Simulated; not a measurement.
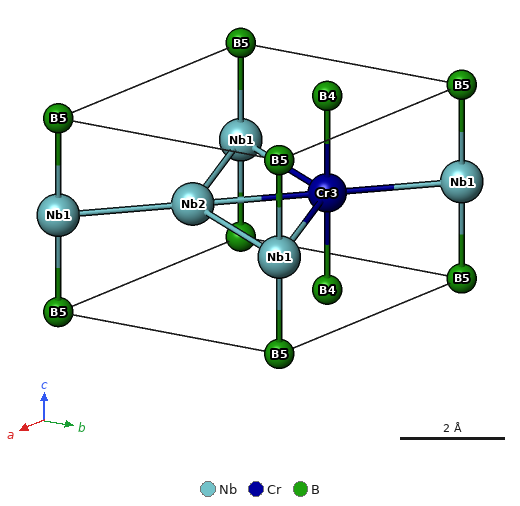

Fig. 1: The input geometry (ball-and-stick view of the cell of the calculation, seen at an oblique angle; atoms are numbered from 1 in the order of the input). An atom can appear more than once, as a periodic image. Near neighbours in the periodic cell (some may lie outside the picture): Nb has 2 B at 2.16 Å, 3 Cr at 2.63 Å and 3 Nb at 2.63 Å; Nb has 3 Cr at 2.63 Å and 3 Nb at 2.63 Å; Cr has 2 B at 2.16 Å and 6 Nb at 2.63 Å; B has 2 Cr at 2.16 Å; B has 2 Nb at 2.16 Å.

**Geometry relaxation of Nb2CrB2 (part 1 of 2)**

- system: Nb2CrB2 (P-6m2, 5 atoms in the cell)
- method: DFT PBE, scalar-relativistic, plane waves, PAW, no spin polarisation

The structure was made by a generator, so it may or may not be a known phase. Figures and captions count atoms from 1; the log counts them from 0 in places.

### Log
```
Engine: dft, x86_64-unknown-linux-gnu
Pseudopotentials: kind: paw
Pseudopotential: Nb, paw, valence charge 13, recommended cutoff 420 eV (normal), Nb.paw
Pseudopotential: Cr, paw, valence charge 14, recommended cutoff 420 eV (normal), Cr.paw
Pseudopotential: B, paw, valence charge 3, recommended cutoff 420 eV (normal), B.paw
Functional definition: PBE
  parameter kappa = 0.804
  parameter beta = 0.06672455060314922
  exchange = pbe_x(kappa = kappa, mu = beta*pi^2/3)
  correlation = pbe_c(beta = beta)
Crystal: 5 atoms, lattice volume = 77.871 Å³
Basis set: ecut = 420 eV, 1533 PW (Γ), exchange–correlation on 64×64×60 points (8 copies of the dense FFT grid, shifted against one another)
Bands: 28, of which v1, the nominal top of the filled ones, is band 23 counted from 1 (22 counted from 0)
Symmetry: 12 space group operations
Space group: P-6m2 (ITA 187), of the structure as read, at distance tolerance 4.3e-5 Å
k-points: 114 of 1440 (time reversal used)
Non-local potential: Nb, projectors of the file, l = 0: 3, l = 1: 2, l = 2: 2, l = 3: 1
Non-local potential: Cr, projectors of the file, l = 0: 3, l = 1: 2, l = 2: 3, l = 3: 1
Non-local potential: B, projectors of the file, l = 0: 2, l = 1: 2, l = 2: 1
PAW form: soft (Blöchl's): semilocal exchange-correlation on the pseudo side does not see the compensation charge
PAW one-centre angular grid: Nb, 590 points (default); XC on 64 Gauss nodes
PAW one-centre angular grid: Cr, 590 points (default); XC on 64 Gauss nodes
PAW one-centre angular grid: B, 110 points (default); XC on 64 Gauss nodes
Initial density: superposition of atomic densities (neutral atoms: chi_scale 0, normalization atom), corrected by the library's trained network
Initial wavefunctions: pseudopotential atomic-orbital guess
Functional: x = pbe(κ = 0.804, μ = 0.2195149727645171), c = pbe(β = 0.06672455060314922)
SCF iter   1: F=—  HF=-12786.503294 eV  |F-HF|=—  |Δ(HF+E_count)|=         —  Δρ=1.11e-2  dr2=1.08e-1  ethr=1.77e-3  ⟨swp⟩=4.4  Hψ=11914  notcnv=0
preconditioner: auto → Kerker (q_TF=auto, 2.499 Å⁻¹)  [metal: Δε(μ)=0.005 eV  Ē_g=3.774 eV  σ=0.100 eV  W_gap=0.03  n_scr=20 (ndim 8)  ℏωp=19.7 eV  f_vac=0.000  D(μ)=5.33/eV (n_scr^D=70)]
SCF iter   2: F=—  HF=-12786.489735 eV  |F-HF|=—  |Δ(HF+E_count)|=   1.36e-2  Δρ=4.57e-3  dr2=1.74e-2  ethr=2.35e-4  ⟨swp⟩=1.0  Hψ=4104  notcnv=0  defer=1
SCF iter   3: F=—  HF=-12786.487146 eV  |F-HF|=—  |Δ(HF+E_count)|=   2.59e-3  Δρ=1.14e-3  dr2=1.13e-3  ethr=3.79e-5  ⟨swp⟩=2.2  Hψ=4438  notcnv=0  defer=1
SCF iter   4: F=—  HF=-12786.487102 eV  |F-HF|=—  |Δ(HF+E_count)|=   4.36e-5  Δρ=3.34e-4  dr2=1.24e-4  ethr=2.46e-6  ⟨swp⟩=2.4  Hψ=4684  notcnv=0  defer=1
SCF iter   5: F=—  HF=-12786.487113 eV  |F-HF|=—  |Δ(HF+E_count)|=   1.02e-5  Δρ=1.14e-4  dr2=1.82e-5  ethr=2.69e-7  ⟨swp⟩=2.4  Hψ=4346  notcnv=0  defer=1
SCF iter   6: F=—  HF=-12786.487150 eV  |F-HF|=—  |Δ(HF+E_count)|=   3.78e-5  Δρ=4.77e-5  dr2=2.13e-6  ethr=3.97e-8  ⟨swp⟩=2.2  Hψ=4204  notcnv=0  defer=1
SCF iter   7: F=—  HF=-12786.487151 eV  |F-HF|=—  |Δ(HF+E_count)|=   5.53e-7  Δρ=1.95e-5  dr2=2.49e-7  ethr=4.63e-9  ⟨swp⟩=2.0  Hψ=5053  notcnv=0  defer=1
SCF iter   8: F=-12786.487151 eV  HF=-12786.487151 eV  |F-HF|=9.77e-9  |Δ(HF+E_count)|=   1.37e-8  Δρ=6.07e-6  dr2=2.27e-8  ethr=2.17e-10  ⟨swp⟩=8.9  Hψ=19447  notcnv=0
the search or the solves at the SCF's close seem to have found levels that the self-consistency loop had missed (the run counts 1). By its estimate they hold under 1e-12 electrons; where the run keeps them, the occupations were computed again with them
SCF 1 converged in 8 iterations: F = -12786.487151 eV  dr2 = 2.27e-8
  greatest PAW one-centre occupation: 1.000 electrons in one spin orbital (limit 2), on the Cr atom at site 2 (counted from 0), in its partial waves of l = 0
relax step   1: F+E_penalty+E_count = -12786.48715086 eV  Δ(F+E_penalty+E_count) = +0.000e0 eV  max|allowed force component| = 3.580e-16 eV/Å  Δτ_max = 0.0000 Å  P = +0.516 GPa  Ω = 77.871 Å³  (8 SCF iters, dr2 threshold 1.00e-7 eV, accepted)
Crystal: 5 atoms, lattice volume = 78.261 Å³
Initial density: handed on by an earlier stage of this run
Initial wavefunctions: those handed on with the density
iter 1 solved again at ethr=9.37e-7 eV; its pass at ethr=3.10e-3 eV (dr2=4.31e-4 eV) is discarded
SCF iter   1: F=—  HF=-12786.487503 eV  |F-HF|=—  |Δ(HF+E_count)|=         —  Δρ=5.64e-4  dr2=4.52e-4  ethr=9.37e-7  ⟨swp⟩=2.5  Hψ=16694  notcnv=0
preconditioner: auto → Kerker (q_TF=auto, 2.497 Å⁻¹)  [metal: Δε(μ)=0.008 eV  Ē_g=3.745 eV  σ=0.100 eV  W_gap=0.04  n_scr=20 (ndim 8)  ℏωp=19.7 eV  f_vac=0.000  D(μ)=6.08/eV (n_scr^D=70)]
SCF iter   2: F=—  HF=-12786.487494 eV  |F-HF|=—  |Δ(HF+E_count)|=   8.16e-6  Δρ=2.20e-4  dr2=7.15e-5  ethr=9.37e-7  ⟨swp⟩=1.2  Hψ=3224  notcnv=0
SCF iter   3: F=—  HF=-12786.487485 eV  |F-HF|=—  |Δ(HF+E_count)|=   9.21e-6  Δρ=5.95e-5  dr2=5.11e-6  ethr=1.55e-7  ⟨swp⟩=2.1  Hψ=3920  notcnv=0
SCF iter   4: F=—  HF=-12786.487484 eV  |F-HF|=—  |Δ(HF+E_count)|=   1.03e-6  Δρ=2.94e-5  dr2=1.37e-6  ethr=1.11e-8  ⟨swp⟩=2.3  Hψ=4427  notcnv=0
iter 5 did not close the SCF: its close was put off for the readings that it lacked (scf_convergence_deferred on its scf_iter line)
SCF iter   5: F=-12786.487484 eV  HF=-12786.487484 eV  |F-HF|=9.62e-9  |Δ(HF+E_count)|=   8.37e-8  Δρ=1.13e-5  dr2=1.18e-7  ethr=2.97e-9  ⟨swp⟩=1.7  Hψ=3378  notcnv=0
SCF iter   6: F=-12786.487484 eV  HF=-12786.487484 eV  |F-HF|=5.26e-9  |Δ(HF+E_count)|=   2.36e-8  Δρ=4.13e-6  dr2=1.71e-8  ethr=2.57e-10  ⟨swp⟩=6.1  Hψ=19044  notcnv=0
SCF 2 converged in 6 iterations: F = -12786.487484 eV  dr2 = 1.71e-8
relax step   2: F+E_penalty+E_count = -12786.48748405 eV  Δ(F+E_penalty+E_count) = -3.332e-4 eV  max|allowed force component| = 1.887e-16 eV/Å  Δτ_max = 0.0000 Å  P = -0.106 GPa  Ω = 78.261 Å³  energy of the carried Pulay correction = -1.642e-4 eV  (6 SCF iters, dr2 threshold 5.00e-7 eV, accepted)
Crystal: 5 atoms, lattice volume = 78.191 Å³
iter 1 solved again at ethr=8.34e-8 eV; its pass at ethr=3.10e-3 eV (dr2=3.84e-5 eV) is discarded
SCF iter   1: F=—  HF=-12786.487545 eV  |F-HF|=—  |Δ(HF+E_count)|=         —  Δρ=1.42e-4  dr2=4.17e-5  ethr=8.34e-8  ⟨swp⟩=2.0  Hψ=16057  notcnv=0
preconditioner: auto → Kerker (q_TF=auto, 2.497 Å⁻¹)  [metal: Δε(μ)=0.008 eV  Ē_g=3.749 eV  σ=0.100 eV  W_gap=0.05  n_scr=20 (ndim 8)  ℏωp=19.7 eV  f_vac=0.000  D(μ)=6.04/eV (n_scr^D=70)]
SCF iter   2: F=—  HF=-12786.487568 eV  |F-HF|=—  |Δ(HF+E_count)|=   2.30e-5  Δρ=5.84e-5  dr2=7.90e-6  ethr=8.34e-8  ⟨swp⟩=1.7  Hψ=3614  notcnv=0
SCF iter   3: F=—  HF=-12786.487566 eV  |F-HF|=—  |Δ(HF+E_count)|=   1.64e-6  Δρ=1.97e-5  dr2=8.36e-7  ethr=1.72e-8  ⟨swp⟩=1.7  Hψ=3654  notcnv=0
iter 4 did not close the SCF: its close was put off for the readings that it lacked (scf_convergence_deferred on its scf_iter line)
SCF iter   4: F=-12786.487566 eV  HF=-12786.487566 eV  |F-HF|=3.86e-8  |Δ(HF+E_count)|=   1.70e-7  Δρ=8.91e-6  dr2=8.38e-8  ethr=1.82e-9  ⟨swp⟩=1.8  Hψ=3683  notcnv=0
iter 5 did not close the SCF: its close was put off for the readings that it lacked (scf_convergence_deferred on its scf_iter line)
SCF iter   5: F=-12786.487566 eV  HF=-12786.487566 eV  |F-HF|=1.79e-9  |Δ(HF+E_count)|=   1.34e-8  Δρ=2.78e-6  dr2=9.95e-9  ethr=1.82e-10  ⟨swp⟩=2.1  Hψ=4183  notcnv=0
SCF iter   6: F=-12786.487566 eV  HF=-12786.487566 eV  |F-HF|=5.09e-11  |Δ(HF+E_count)|=  1.93e-10  Δρ=8.21e-7  dr2=7.17e-10  ethr=2.16e-11  ⟨swp⟩=5.1  Hψ=17293  notcnv=0
SCF 3 converged in 6 iterations: F = -12786.487566 eV  dr2 = 7.17e-10
relax step   3: F+E_penalty+E_count = -12786.48756594 eV  Δ(F+E_penalty+E_count) = -8.189e-5 eV  max|allowed force component| = 2.817e-16 eV/Å  Δτ_max = 0.0000 Å  P = -0.001 GPa  Ω = 78.191 Å³  energy of the carried Pulay correction = -1.358e-4 eV  (6 SCF iters, dr2 threshold 8.61e-8 eV, accepted)
Initial wavefunctions: pseudopotential atomic-orbital guess (no wavefunctions were taken with the density)
iter 1 solved again at ethr=9.16e-8 eV; its pass at ethr=3.10e-3 eV (dr2=4.21e-5 eV) is discarded
SCF iter   1: F=—  HF=-12786.487629 eV  |F-HF|=—  |Δ(HF+E_count)|=         —  Δρ=9.73e-5  dr2=1.59e-7  ethr=9.16e-8  ⟨swp⟩=3.3  Hψ=20705  notcnv=0
preconditioner: auto → Kerker (q_TF=auto, 2.497 Å⁻¹)  [metal: Δε(μ)=0.009 eV  Ē_g=3.750 eV  σ=0.100 eV  W_gap=0.05  n_scr=20 (ndim 8)  ℏωp=19.7 eV  f_vac=0.000  D(μ)=6.05/eV (n_scr^D=70)]
SCF iter   2: F=—  HF=-12786.487695 eV  |F-HF|=—  |Δ(HF+E_count)|=   6.54e-5  Δρ=4.94e-5  dr2=4.07e-8  ethr=3.47e-10  ⟨swp⟩=2.1  Hψ=4662  notcnv=0
SCF iter   3: F=—  HF=-12786.487706 eV  |F-HF|=—  |Δ(HF+E_count)|=   1.10e-5  Δρ=6.38e-7  dr2=2.53e-10  ethr=8.84e-11  ⟨swp⟩=1.0  Hψ=3192  notcnv=0
iter 4 did not close the SCF: its close was put off for the readings that it lacked (scf_convergence_deferred on its scf_iter line)
SCF iter   4: F=-12786.487706 eV  HF=-12786.487706 eV  |F-HF|=3.64e-12  |Δ(HF+E_count)|=  5.78e-10  Δρ=1.95e-7  dr2=3.97e-11  ethr=1.00e-12  ⟨swp⟩=2.0  Hψ=3919  notcnv=0
iter 5 did not close the SCF: its close was put off for the readings that it lacked (scf_convergence_deferred on its scf_iter line)
SCF iter   5: F=-12786.487706 eV  HF=-12786.487706 eV  |F-HF|=0.00e0  |Δ(HF+E_count)|=  1.46e-11  Δρ=8.32e-8  dr2=1.01e-11  ethr=1.00e-12  ⟨swp⟩=1.0  Hψ=3192  notcnv=0
iter 6 did not close the SCF: its close was put off for the readings that it lacked (scf_convergence_deferred on its scf_iter line)
SCF iter   6: F=-12786.487706 eV  HF=-12786.487706 eV  |F-HF|=0.00e0  |Δ(HF+E_count)|=    0.00e0  Δρ=4.04e-8  dr2=1.35e-12  ethr=1.00e-12  ⟨swp⟩=1.0  Hψ=3192  notcnv=0
iter 7 did not close the SCF: its close was put off for the readings that it lacked (scf_convergence_deferred on its scf_iter line)
SCF iter   7: F=-12786.487706 eV  HF=-12786.487706 eV  |F-HF|=1.82e-12  |Δ(HF+E_count)|=  1.82e-12  Δρ=1.24e-8  dr2=1.79e-13  ethr=1.00e-12  ⟨swp⟩=1.0  Hψ=3192  notcnv=0
SCF iter   8: F=-12786.487706 eV  HF=-12786.487706 eV  |F-HF|=0.00e0  |Δ(HF+E_count)|=  1.82e-12  Δρ=3.52e-9  dr2=1.02e-14  ethr=1.00e-12  ⟨swp⟩=3.0  Hψ=10003  notcnv=0
SCF 4 converged in 8 iterations: F = -12786.487706 eV  dr2 = 1.02e-14
relax step   4: F+E_penalty+E_count = -12786.48770577 eV  Δ(F+E_penalty+E_count) = -1.398e-4 eV  max|allowed force component| = 3.585e-16 eV/Å  Δτ_max = 0.0000 Å  P = +0.000 GPa  Ω = 78.191 Å³  stress off target by 3.40e-2 GPa  SCF on the basis re-selected at this cell (its energy is not comparable with the rows above)  (8 SCF iters)
```

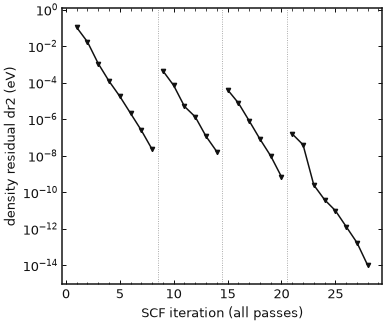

Fig. 2: Convergence of the self-consistent field: density residual dr2 against the SCF iteration. The dotted lines part the SCF passes of the relaxation: geometry steps, rejected trials and re-solves on a re-selected basis. The passes take 8, 6, 6 and 8 iterations.

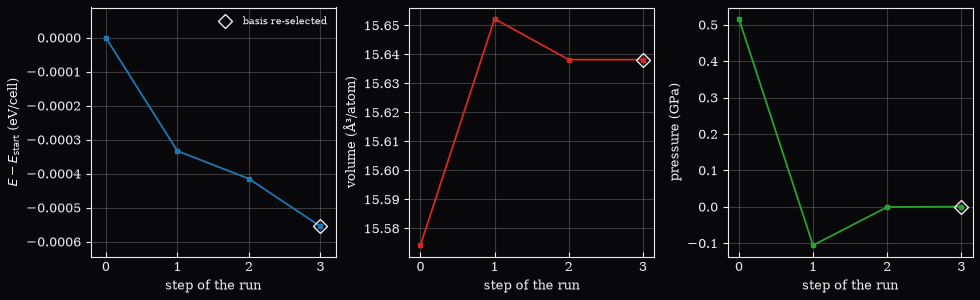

Fig. 3: Progress of the relaxation, step by step (the first geometry is step 0 here and step 1 in the log). No atom moves by more than 0.005 Å relative to the cell. The volume changes by +0.4 %, with a = b 4.557 → 4.563 Å (+0.1 %), c 4.329 → 4.337 Å (+0.2 %). The space group stays P-6m2 (No. 187). The energy falls by 0.4 meV per cell of the calculation in 2 geometry steps. All forces vanish by symmetry, so only the cell relaxes. The pressure goes from 0.52 to 0.00 GPa. A last SCF at the same geometry on a re-selected plane-wave basis shifts the energy by −0.1 meV per cell of the calculation.

The PBE cell relaxation behind this (5 atoms in its input) took 3.3 min of wall time on one thread of AMD EPYC (Zen 3), with a peak memory of 0.52 GiB. Command: `dft run input.yaml --threads 1 --pin off --max-ram 2560MiB --backend cpu --events-out ev --progress --plain --runs-dir out`. The host was shared, and the program was a development build.
